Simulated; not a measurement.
## Electronic structure of C4H8AlN in real space

```yaml
atoms:
  - { symbol: C, position_ang: [-0.1554, -1.8623, 0.8807] }
  - { symbol: C, position_ang: [0.1458, -0.6039, 0.4476] }
  - { symbol: Al, position_ang: [1.7299, 0.1903, 1.3114] }
  - { symbol: C, position_ang: [-0.7397, 0.0200, -0.6183] }
  - { symbol: C, position_ang: [-0.3760, 1.4311, -1.0684] }
  - { symbol: N, position_ang: [-1.7361, -0.6552, -1.0840] }
  - { symbol: H, position_ang: [0.4448, -2.3760, 1.6502] }
  - { symbol: H, position_ang: [-1.0226, -2.4084, 0.4684] }
  - { symbol: H, position_ang: [2.4559, -0.7135, 2.4082] }
  - { symbol: H, position_ang: [2.2946, 1.6440, 0.9661] }
  - { symbol: H, position_ang: [-1.0792, 1.8057, -1.8376] }
  - { symbol: H, position_ang: [-0.3828, 2.1383, -0.2114] }
  - { symbol: H, position_ang: [0.6529, 1.4638, -1.4867] }
  - { symbol: H, position_ang: [-2.2452, -0.1032, -1.7977] }
```

These are results of an electronic-structure code, RKS BLYP/def2-SVP, not measurements.

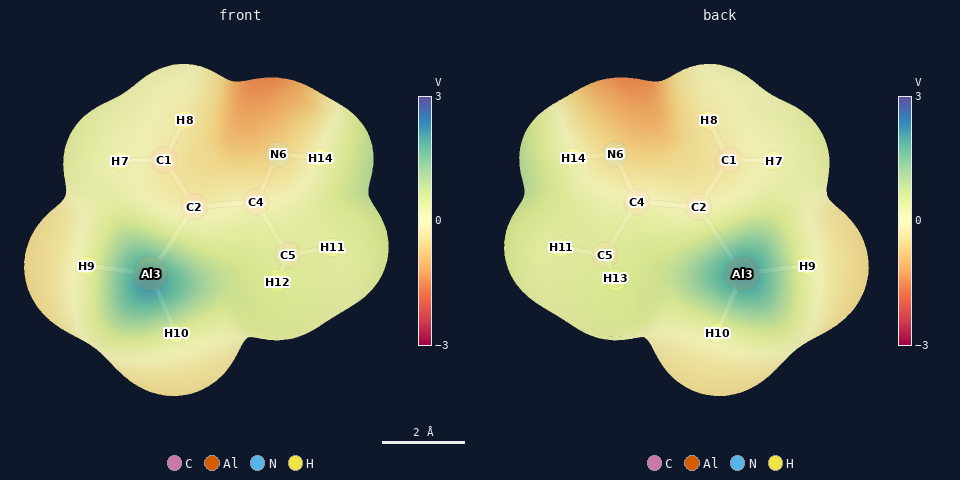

Figure 1. The molecular electrostatic potential painted on the density surface at 0.001 e/bohr³, seen from the front and from behind; red is negative and blue positive.

Describe the electrostatic potential map.

Answer. The most negative region (about −1.5 V, or −35 kcal/mol for a unit charge) lies over N6, the most positive (about +2.0 V, or +46 kcal/mol for a unit charge) over Al3. N6 is a likely acceptor of a hydrogen bond.

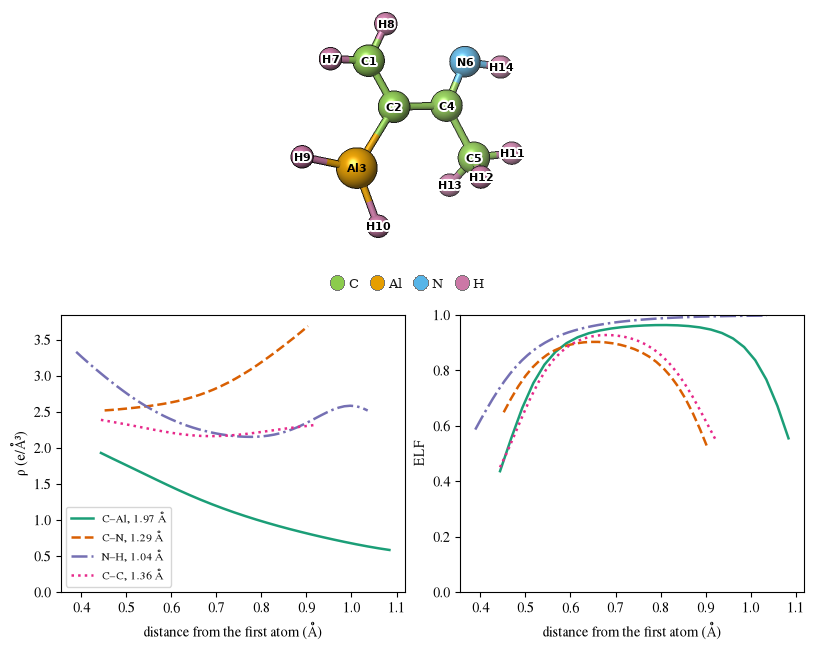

Figure 2. Electron density and electron localisation function along straight lines between neighbouring atoms. The curves leave out the atomic cores. The structure is drawn too.

Compare the contacts.

Answer. C–Al (1.97 Å): ρ is about 0.69 e/Å³ halfway; the ELF peaks at about 0.95 between the atoms: a shared but strongly polarised pair.
C–N (1.29 Å): the density is about 2.7 e/Å³ at the midpoint; the ELF peaks at about 0.90 between the atoms (localised, covalent bonding).
N–H (1.04 Å): the density is about 2.7 e/Å³ at the midpoint; the ELF climbs to about 1 towards the hydrogen, as it does in any bond to H; an ordinary covalent bond to hydrogen.
C–C (1.36 Å): ρ is about 2.2 e/Å³ halfway; the ELF peaks at about 0.95 between the atoms (a covalent bond).

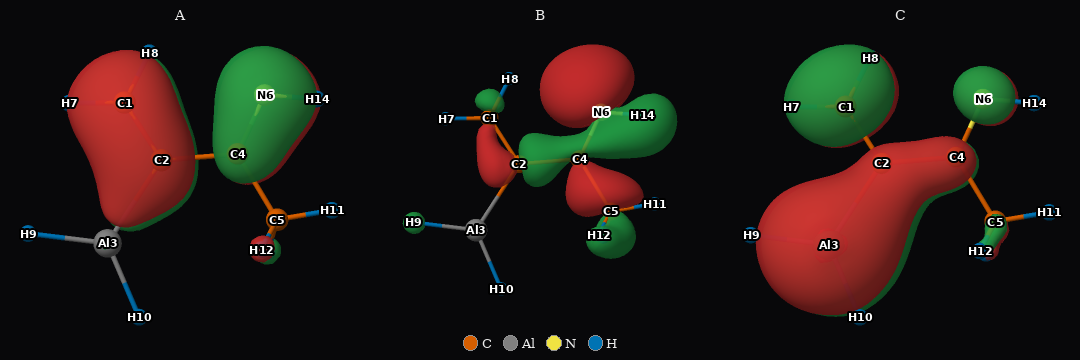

Figure 3. Three frontier orbitals at ±0.08 Å⁻³ᐟ² (green and red are the two phases), in no order.

Which picture is the HOMO−1, the HOMO and the LUMO?

Answer. A is the HOMO−1 (−6.15 eV). By Hirshfeld shares it lies mainly on C1 (about 25 %), N6 (about 25 %), C2 (about 20 %) and C4 (about 10 %). B is the HOMO (−5.66 eV). It lies mainly on N6 (about 65 %), C4 (about 10 %), C5 (about 5 %) and H14 (about 5 %); largely a lone pair of N6. C is the LUMO (−2.45 eV). It lies mainly on Al3 (about 40 %), C1 (about 25 %) and C2 (about 10 %).

What is the HOMO–LUMO gap?

Answer. 3.21 eV between the orbital energies.

The BLYP/def2-SVP relaxation behind this (14 atoms in its input) took 32 s of wall time on 2 threads of Intel Xeon Platinum 8488C (Sapphire Rapids), with a peak memory of 0.19 GiB. Launch command: `dft run input.yaml --threads 2 --pin off --max-ram 3072MiB --backend cpu --events-out ev --progress --plain --runs-dir out`. The host was shared, so the time is rough. The program was a development build.
